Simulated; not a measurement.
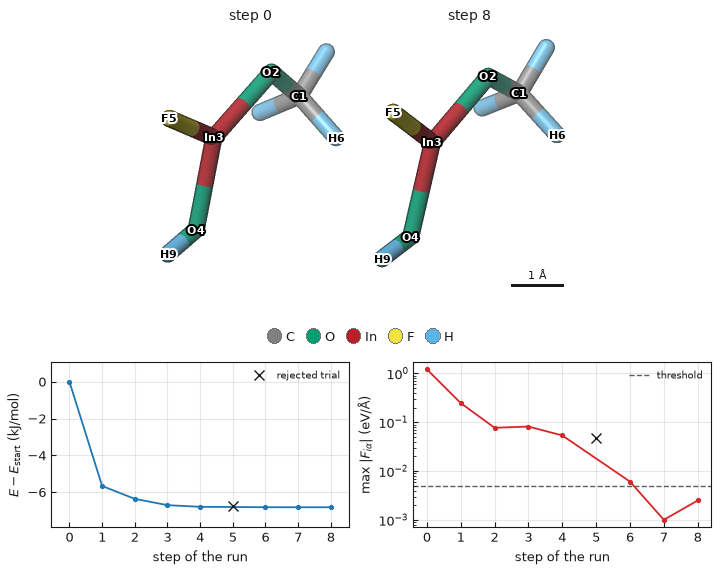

First and last geometry of a relaxation of CH$_{4}$FInO$_{2}$, with the history of the run. The picture is a stick view, seen from a free direction.

The start comes from GFN2-xTB.

Level of theory: RKS PBE0-D4/def2-TZVP. Set-up: force threshold 0.005 eV/Å; at most 150 steps.

Read the history and describe the run.

Answer. It converged. The largest moves after the best rigid fit, 0.18 Å, are those of O and F atoms. Largest moves by element: O 0.18 Å, F 0.18 Å, H 0.17 Å, In 0.11 Å, C 0.06 Å. Near-neighbour distances that change, for instance: In–O 2.007 → 1.956 Å, F–In 1.974 → 1.942 Å, In–O 1.949 → 1.968 Å, C–O 1.402 → 1.411 Å. Bond angles that change, for instance: O–In–F 126.3° → 117.4°, O–In–O 120.6° → 127.1°, C–O–In 117.5° → 121.9°. The energy falls by 6.82 kJ/mol in 7 accepted moves (8 points after the start). The largest force component goes from 1.2 to 0.0025 eV/Å. The line search rejected the trial step at point 5 of the run, counted from 0. The run took 34 s on 4 threads of Arm Neoverse V1 (shared host).
